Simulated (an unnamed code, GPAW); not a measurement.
# Geometry or basis: what sets the conductance of a Ru chain with two Si atoms in line, part 4 of 4

How well does a Ru chain with two Si atoms in line conduct once its atoms have relaxed, and how much do cheaper levels lose?

GPAW 26.7.0 and the unnamed code; unnamed-code plane waves; relaxation of the junction with the lead ends held; PAW set soft_1 (the session's first sound run).

So far, transmission at the Fermi level (one spin): step 3 (plane-wave reference (PBE)) 1.93; step 5 (single-zeta polarised basis, PBE, GPAW) 1.77; step 6 (minimal basis, PBE, GPAW) 1.77; step 7 (LDA in the dzp basis: xc = "LDA") 1.78; step 8 (the structure as built: geometry = "as built", PBE, GPAW) 2.61.

## (11) K-points along the lead 40: lead_nz = 40

The lead's own mesh along the current sets its density and potential; where the lead is aligned to the junction's end layer, a rigid shift drops out.

This step: GPAW LCAO, PAW setups; Landauer transmission from Green's functions with principal layers (ASE), zero bias (GPAW 26.7.0).

Input file run.py:

```python
import json
import numpy as np
from ase import Atoms
from ase.transport.calculators import TransportCalculator
from gpaw import GPAW, FermiDirac
from gpaw.lcao.tools import get_lcao_hamiltonian
from scipy.linalg import eigh

# The junction with lead layers at both ends, along the third cell vector
device = Atoms(
    ['Ru', 'Ru', 'Ru', 'Ru', 'Ru', 'Ru', 'Ru', 'Ru', 'Si', 'Si', 'Ru', 'Ru', 'Ru', 'Ru', 'Ru', 'Ru', 'Ru', 'Ru'],
    positions=[
        [4.50000, 4.50000, 1.12500],
        [4.50000, 4.50000, 3.37500],
        [4.50000, 4.50000, 5.62500],
        [4.50000, 4.50000, 7.87500],
        [4.50000, 4.50000, 10.12500],
        [4.50000, 4.50000, 12.37500],
        [5.07679, 4.04040, 14.51474],
        [4.49320, 4.59522, 16.55790],
        [4.81382, 4.36670, 18.97813],
        [4.81281, 4.36715, 21.36448],
        [4.42093, 4.43723, 23.78712],
        [5.22700, 4.40719, 25.83016],
        [4.50000, 4.50000, 27.97100],
        [4.50000, 4.50000, 30.22100],
        [4.50000, 4.50000, 32.47100],
        [4.50000, 4.50000, 34.72100],
        [4.50000, 4.50000, 36.97100],
        [4.50000, 4.50000, 39.22100]],
    cell=[[9.0, 0.0, 0.0], [0.0, 9.0, 0.0], [0.0, 0.0, 40.346]],
    pbc=True)

# One principal layer of the lead: the first 5 atoms of the device
lead = Atoms(
    ['Ru', 'Ru', 'Ru', 'Ru', 'Ru'],
    positions=[
        [4.50000, 4.50000, 1.12500],
        [4.50000, 4.50000, 3.37500],
        [4.50000, 4.50000, 5.62500],
        [4.50000, 4.50000, 7.87500],
        [4.50000, 4.50000, 10.12500]],
    cell=[[9.0, 0.0, 0.0], [0.0, 9.0, 0.0], [0.0, 0.0, 11.25]],
    pbc=True)

settings = dict(mode='lcao', basis='dzp', xc='PBE', h=0.2,
                occupations=FermiDirac(0.1), maxiter=250,
                mixer=dict(beta=0.1, nmaxold=8, weight=100.0),
                convergence=dict(density=0.0001))
energies = np.arange(-2, 2 + 1e-9, 0.025)
eta = 0.0001
n1, n2 = 1, 1
# k and -k transmit alike, so half of the mesh across the current serves
mesh = [(i, j) for i in range(n1) for j in range(n2) if (i, j) <= (-i % n1, -j % n2)]
weights = np.array([1 if (i, j) == (-i % n1, -j % n2) else 2 for i, j in mesh]) / (n1 * n2)

# [... helper functions left out ...]
fermi_lead = ground_state(lead, (1, 1, 40), 'lead.txt')
fermi_device = ground_state(device, (1, 1, 2), 'device.txt')
# [... loop over the mesh left out, but for ...]
        # Shift the lead onto the potential of the device's first layer
        shift = ((H[:, 0, 0] - H0[:, 0, 0]) / S0[0, 0]).real.mean()
# [...]
kT = 8.617333e-5 * 300
bias = [0.1, 0.2, 0.5, 1.0, 1.5, 2.0]
# [... integrals and printing left out ...]
```

Run with:

```bash
OMP_NUM_THREADS=1 OPENBLAS_NUM_THREADS=1 python run.py
```

The program printed:

```text
basis functions: device 490, principal layer 145
Fermi level: lead -3.4357 eV, device -3.4143 eV; lead shifted by 0.0033 eV
largest coupling past the next layer 2.00e-05 eV, largest misfit of the first layer 0.049 eV
  E-E_F (eV)   T (one spin)  [channel counts left out]
    -2.000    8.1127e-01
    -1.975    8.1673e-01
    -1.950    8.2287e-01
    -1.925    8.2970e-01
    -1.900    8.3722e-01
    -1.875    8.4545e-01
    -1.850    8.5440e-01
    -1.825    8.6408e-01
    -1.800    8.7447e-01
    -1.775    8.8557e-01
    -1.750    8.9735e-01
    -1.725    9.0978e-01
    -1.700    9.2279e-01
    -1.675    9.3629e-01
    -1.650    9.5012e-01
    -1.625    9.6406e-01
[...]
1.825    8.5895e-01
     1.850    9.6765e-01
     1.875    1.1420e+00
     1.900    1.1876e+00
     1.925    1.1259e+00
     1.950    1.0632e+00
     1.975    1.0156e+00
     2.000    9.7628e-01
conductance at 300 K: 1.7958 G0 a cell; thermopower -9.895 uV/K
current from the zero-bias T(E) at 0.1 V: 13.939 uA
current from the zero-bias T(E) at 0.2 V: 28 uA
current from the zero-bias T(E) at 0.5 V: 70.651 uA
current from the zero-bias T(E) at 1.0 V: 146.98 uA
current from the zero-bias T(E) at 1.5 V: 217.92 uA
current from the zero-bias T(E) at 2.0 V: 260.44 uA
```

Numbers from this step:

```
conductance                                 : 1.796 G₀
thermopower                                 : -9.895 μV/K
largest misfit of the first principal layer : 0.04896 eV
shift that aligns the lead                  : 0.003341 eV
transmission at the Fermi level (one spin)  : 1.786
```

One spin. The transmission, zone mean by energy, zero at the Fermi level:

| energy (eV) | transmission, zone mean |
| --- | --- |
| -2.000 | 0.811 |
| -1.800 | 0.874 |
| -1.600 | 0.978 |
| -1.500 | 1.02 |
| -1.400 | 0.931 |
| -1.200 | 0.477 |
| -1.000 | 0.704 |
| -0.800 | 0.958 |
| -0.600 | 1.94 |
| -0.575 | 1.97 |
| -0.400 | 1.95 |
| -0.200 | 1.67 |
| 0.000 | 1.79 |
| 0.150 | 2.11 |
| 0.200 | 1.98 |
| 0.400 | 2.07 |
| 0.500 | 2.14 |
| 0.600 | 2.07 |
| 0.800 | 1.50 |
| 1.000 | 1.08 |
| 1.200 | 0.896 |
| 1.400 | 0.817 |
| 1.600 | 0.782 |
| 1.800 | 0.821 |
| 1.900 | 1.19 |
| 2.000 | 0.976 |

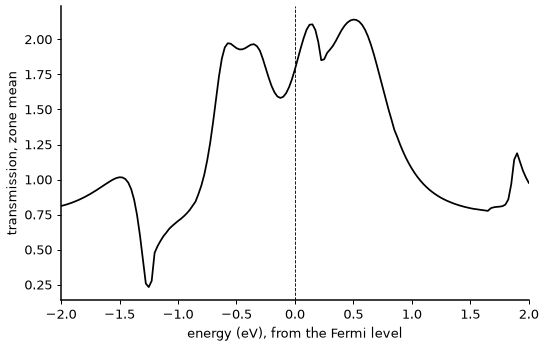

Transmission, zone mean against energy.

Not self-consistent under bias; the bias window is split evenly. Table of current through one cell, from the zero-bias transmission by bias:

| bias (V) | current through one cell, from the zero-bias transmission (μA) |
| --- | --- |
| 0.100 | 13.9 |
| 0.200 | 28 |
| 0.500 | 70.7 |
| 1.000 | 147 |
| 1.500 | 218 |
| 2.000 | 260 |

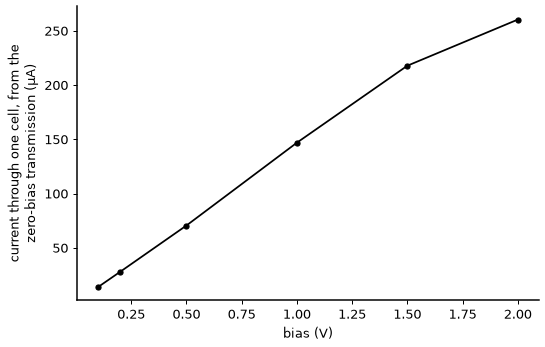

Current through one cell, from the zero-bias transmission, plotted against bias.

Transmission of the three most open eigenchannels against energy, zero at the Fermi level:

| energy (eV) | channel 1 | channel 2 | channel 3 |
| --- | --- | --- | --- |
| -2.000 | 0.808 | 0.00173 | 0.00114 |
| -1.500 | 0.998 | 0.00976 | 0.00845 |
| -1.000 | 0.478 | 0.164 | 0.0625 |
| -0.500 | 0.857 | 0.847 | 0.234 |
| 0.000 | 0.798 | 0.777 | 0.211 |
| 0.500 | 0.984 | 0.735 | 0.422 |
| 1.000 | 0.668 | 0.310 | 0.0993 |
| 1.500 | 0.583 | 0.183 | 0.0296 |
| 2.000 | 0.550 | 0.419 | 0.00667 |

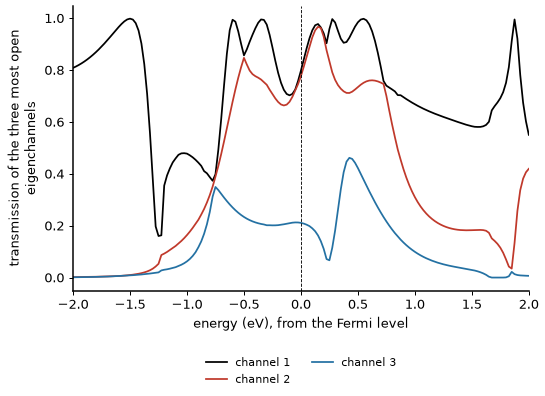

Transmission of the three most open eigenchannels against energy.

The conductance equals that of the dzp run to 0.2 %.

## (12) Results

```yaml
conductance: 1.80 G₀
transmission_at_the_fermi_level_mean_of_the_spins: 1.79
thermopower: -9.88 μV/K
```

What this shows: In the dzp basis the junction conducts 1.80 G₀ at 300 K, with T = 1.79 a spin at the Fermi level; the sz basis reaches that conductance within 10 %. Relaxation moved atoms by up to 0.75 Å and took the conductance from 2.61 to 1.80 G₀, as a ratio a larger change than the step from dzp to the minimal basis. Plane waves (PBE) give T = 1.93 there. At the Fermi level the three most open eigenchannels pass 0.80, 0.78 and 0.21. The negative thermopower says that the thermally weighted transmission is larger above the Fermi level, as for electron-like transport. Measured against the first run (pw-pbe), the nearest curve is that of dzp (r.m.s. 0.068) and the farthest that of asbuilt (0.67). Wall time: 158 s (pw-pbe), on a shared host; the plane-wave run used 4 threads. The leads kept an estimated spacing and the cell its length, so the junction may be under some tension or compression. The run had no spin polarisation, so a magnetic state, which chains and small molecules with open shells often have, wasn't tested. An evenly spaced straight chain is an idealisation: free chains tend to dimerise, zigzag or, where a band edge lies near the Fermi level, turn magnetic. The currents use the zero-bias T(E) throughout, which holds only while the bias is small against the distance to the nearest feature.

[Logs are printed without paths, hosts, clocks, repeated set-up lines and the standing remarks that a program may print on its own settings, such as how far it seeks lower states.]

[Hosts, paths, dates, database ids (printed as entryN), source tags and the programs' standing remarks are cut or masked in the printed files.]
